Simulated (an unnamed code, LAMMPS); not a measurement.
# Glassy 46SiO2-16Al2O3-16BaO-16Li2O-5Sc2O3 (mol %) (121 atoms): cost and accuracy of settings, part 2 of 3

Aim: see how far forces, energy, pressure and gap of glassy 46SiO2-16Al2O3-16BaO-16Li2O-5Sc2O3 (mol %) (121 atoms) move when the settings change, and what each change costs. A setting counts as converged where the r.m.s. difference of forces stays under 1 % of the r.m.s. force.

unnamed code; Kohn-Sham DFT, PBE, PAW (set soft_2), plane waves.

The cell: 17 Si, 12 Al, 6 Ba, 12 Li, 4 Sc and 70 O. The quench rate of 100 K/ps is many orders above laboratory rates. The starting topology of bonds comes from the classical model. The Brillouin zone is sampled at Γ only, in a cell whose shortest periodic width is 11 Å. The levels lack spin–orbit coupling.

So far. Step 4 (Own harder PAW set (930 eV)): Forces differ from the reference by 5.8 meV/Å r.m.s., 0.68 % of their size; the pressure by -0.034 GPa. It took 55 s and 12 cycles; the reference's time can't be set against it, since the two runs asked for unlike analyses.

## (5) Spin polarised

Spin is switched on, but no starting moments are typed.

This step: Kohn-Sham DFT, PBE, PAW (set soft_2), plane waves (unnamed code).

Input file input.yaml:

```yaml
crystal:
  lattice:
    - [11.44255, 0.0, 0.0]
    - [0.0, 11.44255, 0.0]
    - [0.0, 0.0, 11.44255]
  atoms:
    [... the 121 atom lines of step 3 ...]
kpoints:
  mp_grid: { grid: [1, 1, 1] }
hamiltonian:
  xc: pbe
scf:
  occupations: { method: fermi_dirac, width: 0.05 }
output:
  forces: true
  stress: true
  populations: true
  dos:
    method: { smearing: { sigma: 0.1 } }
    de: 0.1
    projected: { site_lists: { Al: [Al], Ba: [Ba], Li: [Li], O: [O], Sc: [Sc] } }
  eigenvalues: true
magnetization:
  spin_polarized: true
```

On the command line:

```console
$ dft run input.yaml --threads 8 --pin off --max-ram 15872MiB --backend cpu --events-out ev --progress --plain --runs-dir out
```

Numbers of over 12 decimals in the logs are rounded to 6 here.

Output:

```text
band count auto-derived: 455 (N_el = 664.0; filled up to band 332; 453 by the electrons, moments and atoms)
[...]
Crystal: 121 atoms, lattice volume = 1498.195 Å³
Basis set: ecut = 420 eV, 29279 PW (Γ), exchange–correlation on 160×160×160 points (8 copies of the dense FFT grid, shifted against one another)
Bands: 455, of which v1, the nominal top of the filled ones, is band 332 counted from 1 (331 counted from 0)
Symmetry: 1 space group operations
[...]
k-points: 1
[...]
SCF iter   1: F=—  HF=-103895.275422 eV  |F-HF|=—  |Δ(HF+E_count)|=         —  Δρ=5.95e-2 (↑5.95e-2 ↓5.95e-2)  dr2=5.35e2  dr2_m=0.00e0  M=0.000 μB ∫|m|=0.000 μB  β_m=0.30  ethr=3.10e-3  ⟨swp⟩=6.0  Hψ=2047  notcnv=0  defer=96
[...]
spin=Collinear: Kerker preconditioning applied to the charge; magnetization (m = ρ↑ − ρ↓) channel mixes plain (no charge-response kernel on spin).
SCF iter   2: F=—  HF=-103866.603553 eV  |F-HF|=—  |Δ(HF+E_count)|=    2.87e1  Δρ=3.36e-2 (↑3.36e-2 ↓3.36e-2)  dr2=1.05e2  dr2_m=0.00e0  M=0.000 μB ∫|m|=0.000 μB  β_m=0.34  ethr=3.10e-3  ⟨swp⟩=4.0  Hψ=903  notcnv=0  defer=102
[...]
spin=Collinear: Resta preconditioning applied to the charge; magnetization (m = ρ↑ − ρ↓) channel mixes plain (no charge-response kernel on spin).
SCF iter   3: F=—  HF=-103845.549702 eV  |F-HF|=—  |Δ(HF+E_count)|=    2.11e1  Δρ=1.83e-2 (↑1.83e-2 ↓1.83e-2)  dr2=4.11e1  dr2_m=0.00e0  M=0.000 μB ∫|m|=0.000 μB  β_m=0.51  ethr=3.10e-3  ⟨swp⟩=2.0  Hψ=783  notcnv=0  defer=113
SCF iter   4: F=—  HF=-103835.394144 eV  |F-HF|=—  |Δ(HF+E_count)|=    1.02e1  Δρ=7.57e-3 (↑7.57e-3 ↓7.57e-3)  dr2=8.42e0  dr2_m=0.00e0  M=0.000 μB ∫|m|=0.000 μB  β_m=0.62  ethr=3.10e-3  ⟨swp⟩=3.0  Hψ=1195  notcnv=0  defer=116
[...]
SCF iter  17: F=—  HF=-103833.438604 eV  |F-HF|=—  |Δ(HF+E_count)|=   8.24e-7  Δρ=2.27e-6 (↑2.27e-6 ↓2.27e-6)  dr2=3.11e-7  dr2_m=0.00e0  M=0.000 μB ∫|m|=0.000 μB  β_m=0.74  ethr=2.95e-10  ⟨swp⟩=2.0  Hψ=613  notcnv=0  defer=114
SCF iter  18: F=-103833.438604 eV  HF=-103833.438604 eV  |F-HF|=2.47e-9  |Δ(HF+E_count)|=   1.77e-7  Δρ=8.34e-7 (↑8.34e-7 ↓8.34e-7)  dr2=3.22e-8  dr2_m=0.00e0  M=0.000 μB ∫|m|=0.000 μB  ethr=1.51e-11  ⟨swp⟩=17.0  Hψ=2869  notcnv=0
SCF 1 converged in 18 iterations: F = -103833.438604 eV  dr2 = 3.22e-8
[...]
SCF converged after 18 iterations
Magnetization: 0.0000 μB (332.0000 up, 332.0000 down)
Absolute magnetization: 0.0000 μB (∫|ρ↑−ρ↓|)
[...]
Per-site moments (μB) at R_I (Å): [(0.0, 0.652449), (0.0, 0.652202), (0.0, 0.653039), (0.0, 0.644467), (0.0, 0.655434), (0.0, 0.660956), (0.0, 0.648223), (0.0, 0.645801), [...]
Free energy (F): -103833.438604 eV
[...]
Internal energy: -103833.438604 eV  (E = F + TS)
E sigma→0 (E₀):  -103833.438604 eV
Fermi energy:    7.258903 eV
[...]
Σ components = -103833.438604   (vs F -103833.438604, Δ=0.00e0)
--- Forces (eV/Å), atoms counted from 1 ---
  atom   1  Si    -0.12442157    -1.26859100     0.12807743
  atom   2  Si     0.05926225     0.00091805     0.32582113
  atom   3  Si     0.03754187     0.71427930    -0.26156181
  atom   4  Si     0.03725143    -0.73801613    -0.15743760
[...]
atom 121  O     -1.17513334     0.08765623     0.71212147
  max |Σ_I F_I| component: 9.97e-5 eV/Å
--- Stress (GPa, compression-positive) ---
        8.021289      -0.600831       0.191719
       -0.600828       5.965403      -0.377384
        0.191715      -0.377387       7.697520
  P = ⅓ Tr σ = 7.2281 GPa (72.281 kbar)
--- Band table (eV) ---
[...]
--- Löwdin populations: 121 sites ---
  site symbol       q [e]    m [muB]
     0     Si      2.3875     0.0000
     1     Si      2.3126     0.0000
     2     Si      2.2732     0.0000
[...]
120      O      6.9689     0.0000
  spilling = 0.011211 (of n_electrons = 664.000000)
```

It took 26 s on 8 threads of Arm Neoverse V2, shared host; peak memory 3.5 GiB; 3.2 min of CPU time.

The program notes that spin was on with no starting moments.

Forces differ from the reference by 0.016 meV/Å r.m.s., 0.0018 % of their size. It took 26 s and 18 cycles; the reference's time can't be set against it, since the two runs asked for unlike analyses. The run ended on the unpolarised solution; from a start without moments that doesn't show that none is preferred.

Numbers from this run:

```yaml
free_energy: -103833.4386 eV
free_energy_per_atom: -858.1276 eV/atom
scf_cycles: 18
pressure: 7.228 GPa
r_m_s_force_component: 0.8573 eV/Å
longest_force: 3.308 eV/Å
fermi_energy: 7.259 eV
spacing_of_highest_filled_and_lowest_empty_level: 3.048 eV
spilling_of_the_projection: 0.01121
```

Length of the force by element and coordination:

| element | coordination | atoms | mean length of the force (eV/Å) | spread | least | most |
| --- | --- | --- | --- | --- | --- | --- |
| Al | all | 12 | 0.966 | 0.322 | 0.524 | 1.55 |
| Ba | all | 6 | 0.544 | 0.175 | 0.370 | 0.845 |
| Ba | 6 | 1 | 0.390 | 0 | 0.390 | 0.390 |
| Ba | 8 | 4 | 0.612 | 0.179 | 0.370 | 0.845 |
| Ba | 9 | 1 | 0.428 | 0 | 0.428 | 0.428 |
| Li | all | 12 | 0.456 | 0.208 | 0.0639 | 0.865 |
| Li | 3 | 2 | 0.232 | 0.168 | 0.0639 | 0.400 |
| Li | 4 | 9 | 0.516 | 0.190 | 0.304 | 0.865 |
| Li | 5 | 1 | 0.361 | 0 | 0.361 | 0.361 |
| O | all | 70 | 1.63 | 0.64 | 0.221 | 3.31 |
| O | 2 | 11 | 1.32 | 0.433 | 0.221 | 1.85 |
| O | 3 | 30 | 1.64 | 0.591 | 0.733 | 3.31 |
| O | 4 | 25 | 1.71 | 0.643 | 0.415 | 2.96 |
| O | 5 | 4 | 1.99 | 1.01 | 0.305 | 2.83 |
| Sc | all | 4 | 1.05 | 0.240 | 0.694 | 1.29 |
| Sc | 5 | 2 | 0.971 | 0.276 | 0.694 | 1.25 |
| Sc | 6 | 2 | 1.12 | 0.165 | 0.958 | 1.29 |
| Si | all | 17 | 1.20 | 0.542 | 0.0485 | 2.39 |

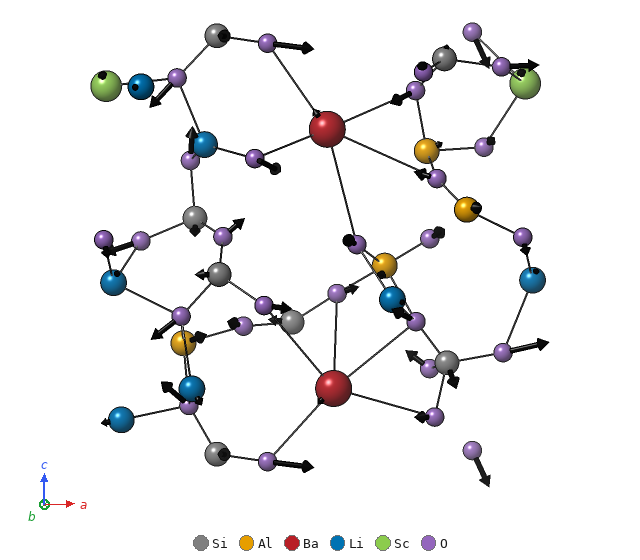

Forces as arrows; the longest in the cell is 3.31 eV/Å. Drawn is a slice 4 Å thick, seen along the normal of the ac plane. Bonds to atoms that aren't drawn are left out.

Löwdin charges by element and coordination (they lack the spilled electrons, 0.062 e an atom on average):

| element | coordination | atoms | mean charge (e) | spread | least | most |
| --- | --- | --- | --- | --- | --- | --- |
| Al | all | 12 | 1.25 | 0.0645 | 1.14 | 1.34 |
| Ba | all | 6 | 1.93 | 0.0243 | 1.89 | 1.96 |
| Ba | 6 | 1 | 1.89 | 0 | 1.89 | 1.89 |
| Ba | 8 | 4 | 1.93 | 0.0133 | 1.91 | 1.94 |
| Ba | 9 | 1 | 1.96 | 0 | 1.96 | 1.96 |
| Li | all | 12 | 0.779 | 0.014 | 0.759 | 0.808 |
| Li | 3 | 2 | 0.783 | 0.0044 | 0.779 | 0.787 |
| Li | 4 | 9 | 0.778 | 0.0158 | 0.759 | 0.808 |
| Li | 5 | 1 | 0.780 | 0 | 0.780 | 0.780 |
| O | all | 70 | -0.886 | 0.0675 | -1.08 | -0.780 |
| O | 2 | 11 | -0.818 | 0.0214 | -0.854 | -0.786 |
| O | 3 | 30 | -0.87 | 0.0492 | -0.982 | -0.780 |
| O | 4 | 25 | -0.922 | 0.0659 | -1.08 | -0.832 |
| O | 5 | 4 | -0.976 | 0.0516 | -1.04 | -0.923 |
| Sc | all | 4 | 1.27 | 0.0251 | 1.24 | 1.31 |
| Sc | 5 | 2 | 1.27 | 0.0014 | 1.26 | 1.27 |
| Sc | 6 | 2 | 1.27 | 0.0352 | 1.24 | 1.31 |
| Si | all | 17 | 1.68 | 0.0392 | 1.61 | 1.75 |

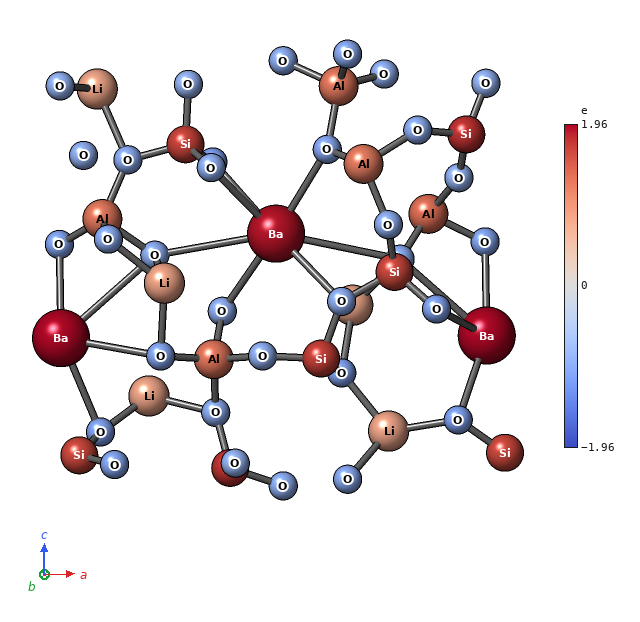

Atoms coloured by Löwdin charge. Drawn is a slice 4 Å thick, seen along the normal of the ac plane. Bonds to atoms that aren't drawn are left out.

States in the cell by windows of 1 eV, zero at the Fermi level; the larger projections on atomic orbitals stand beside the total:

| from (eV) | to (eV) | total up | total down | O p | Sc d |
| --- | --- | --- | --- | --- | --- |
| -10 | -9 | 5.2 | 5.2 | 7.3 | 0.0 |
| -9 | -8 | 10.8 | 10.8 | 16.2 | 0.0 |
| -8 | -7 | 17.6 | 17.6 | 27.1 | 0.3 |
| -7 | -6 | 23.9 | 23.9 | 38.1 | 0.8 |
| -6 | -5 | 35.1 | 35.1 | 59.9 | 1.2 |
| -5 | -4 | 42.6 | 42.6 | 77.1 | 1.4 |
| -4 | -3 | 43.4 | 43.4 | 81.4 | 0.9 |
| -3 | -2 | 22.5 | 22.5 | 42.8 | 0.3 |
| -2 | -1 | 2.0 | 2.0 | 3.8 | 0.0 |
| -1 | 1 | 0.0 | 0.0 | 0.0 | 0.0 |
| 1 | 2 | 2.8 | 2.8 | 0.4 | 3.9 |
| 2 | 3 | 11.0 | 11.0 | 1.8 | 15.3 |
| 3 | 4 | 18.0 | 18.0 | 2.4 | 7.3 |
| 4 | 5 | 19.5 | 19.5 | 2.8 | 4.4 |

Between -26 and -10 eV lie 190 more states.

The stored curve holds about 596 of the 664 electrons; the rest, give or take the few that broadening carries across the Fermi level, lie in deeper levels below its range.

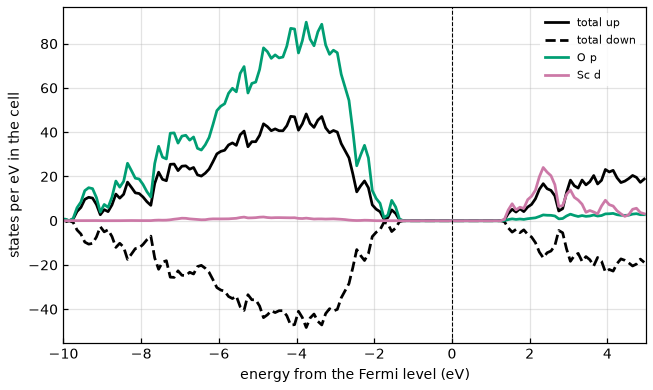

Total and projected density of states, with the broadening of the input. Down spins are drawn downwards.

Not all projections were asked for or kept, so they needn't add up to the total.

The levels nearest the highest filled one (over half full), pooled over k-points and spins:

| level less the highest filled one (eV) | occupation |
| --- | --- |
| -0.578 | 1 |
| -0.578 | 1 |
| -0.382 | 1 |
| -0.382 | 1 |
| 0 | 1 |
| 0 | 1 |
| 3.05 | 0 |
| 3.05 | 0 |
| 3.26 | 0 |
| 3.26 | 0 |
| 3.47 | 0 |
| 3.47 | 0 |

## (6) Dispersion D4

Semilocal functionals miss long-range dispersion, so a term for it is added. Such a term doesn't depend on the density, so the levels stay.

This step: Kohn-Sham DFT, PBE+D4, PAW (set soft_2), plane waves (unnamed code).

Changes to input.yaml since step 5:

```diff
@@ -11,2 +11,3 @@
   xc: pbe
+  dispersion: d4
 scf:
@@ -18,3 +19,3 @@
   dos:
-    method: { smearing: { sigma: 0.1 } }
+    method: { smearing: { sigma: 0.15 } }
     de: 0.1
@@ -22,3 +23 @@
   eigenvalues: true
-magnetization:
-  spin_polarized: true
```

Output:

```text
[...]
Crystal: 121 atoms, lattice volume = 1498.195 Å³
Basis set: ecut = 420 eV, 29279 PW (Γ), exchange–correlation on 160×160×160 points (8 copies of the dense FFT grid, shifted against one another)
Bands: 453, of which v1, the nominal top of the filled ones, is band 332 counted from 1 (331 counted from 0)
Symmetry: 1 space group operations
[...]
k-points: 1
[...]
SCF iter   1: F=—  HF=-103854.829298 eV  |F-HF|=—  |Δ(HF+E_count)|=         —  Δρ=2.19e-3  dr2=1.15e-1  ethr=1.77e-3  ⟨swp⟩=6.0  Hψ=2003  notcnv=0  defer=85
[...]
SCF iter   9: F=—  HF=-103854.829004 eV  |F-HF|=—  |Δ(HF+E_count)|=   8.62e-7  Δρ=3.43e-6  dr2=1.91e-7  ethr=1.93e-10  ⟨swp⟩=2.0  Hψ=571  notcnv=0  defer=117
SCF iter  10: F=-103854.829005 eV  HF=-103854.829005 eV  |F-HF|=1.30e-8  |Δ(HF+E_count)|=   1.32e-7  Δρ=1.54e-6  dr2=3.46e-8  ethr=1.51e-11  ⟨swp⟩=19.0  Hψ=3397  notcnv=0
SCF 1 converged in 10 iterations: F = -103854.829005 eV  dr2 = 3.46e-8
[...]
SCF converged after 10 iterations
Free energy (F): -103854.829005 eV
[...]
Internal energy: -103854.829005 eV  (E = F + TS)
E sigma→0 (E₀):  -103854.829005 eV
Fermi energy:    7.258880 eV
[...]
Σ components = -103854.829005   (vs F -103854.829005, Δ=0.00e0)
--- Forces (eV/Å), atoms counted from 1 ---
  atom   1  Si    -0.10045438    -1.27203022     0.10175180
  atom   2  Si     0.07170722    -0.00861307     0.31713346
  atom   3  Si     0.05442969     0.73286470    -0.25323865
  atom   4  Si     0.06051378    -0.75788718    -0.15097223
[...]
atom 121  O     -1.16183621     0.08441990     0.71665117
  max |Σ_I F_I| component: 1.67e-4 eV/Å
--- Stress (GPa, compression-positive) ---
        5.730943      -0.596896       0.184365
       -0.596893       3.655891      -0.376425
        0.184362      -0.376429       5.397282
  P = ⅓ Tr σ = 4.9280 GPa (49.280 kbar)
--- Band table (eV) ---
[...]
--- Löwdin populations: 121 sites ---
  site symbol       q [e]
     0     Si      2.3875
     1     Si      2.3126
     2     Si      2.2732
[...]
120      O      6.9689
  spilling = 0.011211 (of n_electrons = 664.000000)
```

It took 16 s on 8 threads; peak memory 2.3 GiB; 2 min of CPU time.

Forces differ from the reference by 11 meV/Å r.m.s., 1.3 % of their size; the pressure by -2.3 GPa.

## (7) Cutoff 500 eV

A higher cutoff tests whether the basis of the reference is converged. It goes from 420 to 500 eV.

This step: Kohn-Sham DFT, PBE, PAW (set soft_2), plane waves (unnamed code).

Changes to input.yaml since step 6:

```diff
@@ -11,3 +11,2 @@
   xc: pbe
-  dispersion: d4
 scf:
@@ -19,3 +18,3 @@
   dos:
-    method: { smearing: { sigma: 0.15 } }
+    method: { smearing: { sigma: 0.1 } }
     de: 0.1
@@ -23 +22,3 @@
   eigenvalues: true
+basis:
+  ecutwfc: "500 eV"
```

Output:

```text
[...]
Crystal: 121 atoms, lattice volume = 1498.195 Å³
Basis set: ecut = 500 eV, 38089 PW (Γ), exchange–correlation on 180×180×180 points (8 copies of the dense FFT grid, shifted against one another)
Bands: 453, of which v1, the nominal top of the filled ones, is band 332 counted from 1 (331 counted from 0)
Symmetry: 1 space group operations
[...]
k-points: 1
[...]
SCF iter   1: F=—  HF=-103833.797233 eV  |F-HF|=—  |Δ(HF+E_count)|=         —  Δρ=2.41e-3  dr2=1.18e-1  ethr=1.77e-3  ⟨swp⟩=6.0  Hψ=2004  notcnv=0  defer=86
[...]
SCF iter   9: F=—  HF=-103833.796723 eV  |F-HF|=—  |Δ(HF+E_count)|=   9.43e-7  Δρ=4.15e-6  dr2=2.55e-7  ethr=1.94e-10  ⟨swp⟩=2.0  Hψ=649  notcnv=0  defer=117
SCF iter  10: F=-103833.796723 eV  HF=-103833.796723 eV  |F-HF|=2.23e-8  |Δ(HF+E_count)|=   8.03e-8  Δρ=1.44e-6  dr2=3.43e-8  ethr=1.51e-11  ⟨swp⟩=19.0  Hψ=3585  notcnv=0
SCF 1 converged in 10 iterations: F = -103833.796723 eV  dr2 = 3.43e-8
[...]
SCF converged after 10 iterations
Free energy (F): -103833.796723 eV
[...]
Internal energy: -103833.796723 eV  (E = F + TS)
E sigma→0 (E₀):  -103833.796723 eV
Fermi energy:    7.259166 eV
[...]
Σ components = -103833.796723   (vs F -103833.796723, Δ=0.00e0)
--- Forces (eV/Å), atoms counted from 1 ---
  atom   1  Si    -0.12393451    -1.26877191     0.12837846
  atom   2  Si     0.05939907     0.00077750     0.32573481
  atom   3  Si     0.03701459     0.71423876    -0.26156503
  atom   4  Si     0.03754877    -0.73831955    -0.15749213
[...]
atom 121  O     -1.17605803     0.08731978     0.71273045
  max |Σ_I F_I| component: 1.28e-4 eV/Å
--- Stress (GPa, compression-positive) ---
        8.035182      -0.600723       0.191972
       -0.600719       5.979011      -0.377553
        0.191969      -0.377557       7.711248
  P = ⅓ Tr σ = 7.2418 GPa (72.418 kbar)
--- Band table (eV) ---
[...]
--- Löwdin populations: 121 sites ---
  site symbol       q [e]
     0     Si      2.3883
     1     Si      2.3135
     2     Si      2.2741
[...]
120      O      6.9677
  spilling = 0.011269 (of n_electrons = 664.000000)
```

Run time: 19 s. Hardware: 8 threads; peak memory 2.9 GiB; 2.4 min of CPU time.

Forces differ from the reference by 0.56 meV/Å r.m.s., 0.065 % of their size, well within a tolerance of 1 %; the energy by -3.0 meV/atom.

## (8) Changed: scf.convergence.dr2_threshold = 1e-08 and scf.n_extra_bands = 4

Changed here: scf.convergence.dr2_threshold = 1e-08 and scf.n_extra_bands = 4.

Changes to input.yaml since step 7:

```diff
@@ -13,2 +13,4 @@
   occupations: { method: fermi_dirac, width: 0.05 }
+  n_extra_bands: 4
+  convergence: { dr2_threshold: 1.0e-08 }
 output:
@@ -22,3 +24 @@
   eigenvalues: true
-basis:
-  ecutwfc: "500 eV"
```

Output:

```text
[...]
Crystal: 121 atoms, lattice volume = 1498.195 Å³
Basis set: ecut = 420 eV, 29279 PW (Γ), exchange–correlation on 160×160×160 points (8 copies of the dense FFT grid, shifted against one another)
Bands: 336, of which v1, the nominal top of the filled ones, is band 332 counted from 1 (331 counted from 0)
Symmetry: 1 space group operations
[...]
k-points: 1
[...]
SCF iter   1: F=—  HF=-103833.440762 eV  |F-HF|=—  |Δ(HF+E_count)|=         —  Δρ=2.19e-3  dr2=1.15e-1  ethr=1.77e-3  ⟨swp⟩=6.0  Hψ=1612  notcnv=0
[...]
SCF iter  11: F=—  HF=-103833.438604 eV  |F-HF|=—  |Δ(HF+E_count)|=   3.56e-8  Δρ=7.65e-7  dr2=1.17e-8  ethr=1.33e-11  ⟨swp⟩=2.0  Hψ=626  notcnv=0
SCF iter  12: F=-103833.438604 eV  HF=-103833.438604 eV  |F-HF|=4.07e-10  |Δ(HF+E_count)|=   9.44e-9  Δρ=4.36e-7  dr2=2.78e-9  ethr=1.51e-12  ⟨swp⟩=4.0  Hψ=1068  notcnv=0
SCF 1 converged in 12 iterations: F = -103833.438604 eV  dr2 = 2.78e-9
[...]
SCF converged after 12 iterations
Free energy (F): -103833.438604 eV
[...]
Internal energy: -103833.438604 eV  (E = F + TS)
E sigma→0 (E₀):  -103833.438604 eV
Fermi energy:    7.258894 eV
[...]
Σ components = -103833.438604   (vs F -103833.438604, Δ=0.00e0)
--- Forces (eV/Å), atoms counted from 1 ---
  atom   1  Si    -0.12440726    -1.26859339     0.12808902
  atom   2  Si     0.05924444     0.00091101     0.32581625
  atom   3  Si     0.03756916     0.71428544    -0.26159021
  atom   4  Si     0.03725871    -0.73799834    -0.15743060
[...]
atom 121  O     -1.17514546     0.08768182     0.71212771
  max |Σ_I F_I| component: 9.45e-5 eV/Å
--- Stress (GPa, compression-positive) ---
        8.021278      -0.600821       0.191723
       -0.600818       5.965388      -0.377375
        0.191720      -0.377379       7.697498
  P = ⅓ Tr σ = 7.2281 GPa (72.281 kbar)
--- Band table (eV) ---
[...]
--- Löwdin populations: 121 sites ---
  site symbol       q [e]
     0     Si      2.3875
     1     Si      2.3126
     2     Si      2.2732
[...]
120      O      6.9689
  spilling = 0.011211 (of n_electrons = 664.000000)
```

It took 13 s on 8 threads; peak memory 2.1 GiB; 91 s of CPU time.

Forces differ from the reference by 0.009 meV/Å r.m.s., 0.001 % of their size, well within a tolerance of 1 %.

## (9) The ladder side by side

Differences are against the plane-wave reference (Kohn-Sham DFT, PBE, PAW (set soft_2), plane waves), whose r.m.s. force component is 0.857 eV/Å. Energies are set beside the reference only for runs with its functional, potentials and electron count. The program adds a Pulay correction for the finite basis to its stress, so pressure follows the cutoff otherwise than in a code without one. Times are for 8 threads of Arm Neoverse V2, shared host. The reference's time includes ELF and grids, which some other runs skip.

| run | Δ force, r.m.s. (meV/Å) | share of r.m.s. force (%) | Δ energy (meV/atom) | Δ pressure (GPa) | Δ gap (eV) | cycles | time | host memory (GiB) |
| --- | --- | --- | --- | --- | --- | --- | --- | --- |
| reference | - | - | - | - | - | 10 | 16 s | 2.3 |
| own harder PAW set (930 eV) | 5.82 | 0.678 | - | -0.0341 | 0.0036 | 12 | 55 s | 7.2 |
| spin polarised § | 0.016 | 0.0018 | 0 | 0 | 0 | 18 | 26 s | 3.5 |
| dispersion D4 | 10.9 | 1.27 | - | -2.3 | 0 | 10 | 16 s | 2.3 |
| cutoff 500 eV | 0.557 | 0.0649 | -2.96 | 0.0138 | 2.0e-4 | 10 | 19 s | 2.9 |
| scf.convergence.dr2_threshold = 1e-08 and scf.n_extra_bands = 4 | 0.009 | 0.001 | 0 | 0 | 0 | 12 | 13 s | 2.1 |

§ No starting moments were typed, so this run doesn't test for magnetism.

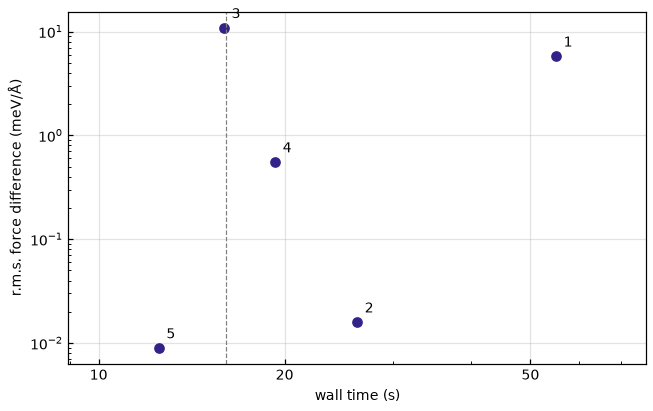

Force difference from the reference against wall time; the dashed line marks the reference's time. Points: 1 own harder PAW set (930 eV); 2 spin polarised; 3 dispersion D4; 4 cutoff 500 eV; 5 scf.convergence.dr2_threshold = 1e-08 and scf.n_extra_bands = 4.

(Continued in part 3 of 3.)

[Logs are printed without paths, hosts, clocks, repeated set-up lines and the standing remarks that a program may print on its own settings, such as how far it seeks lower states.]

[Hosts, paths, dates, database ids (printed as entryN), source tags and the programs' standing remarks are cut or masked in the printed files.]
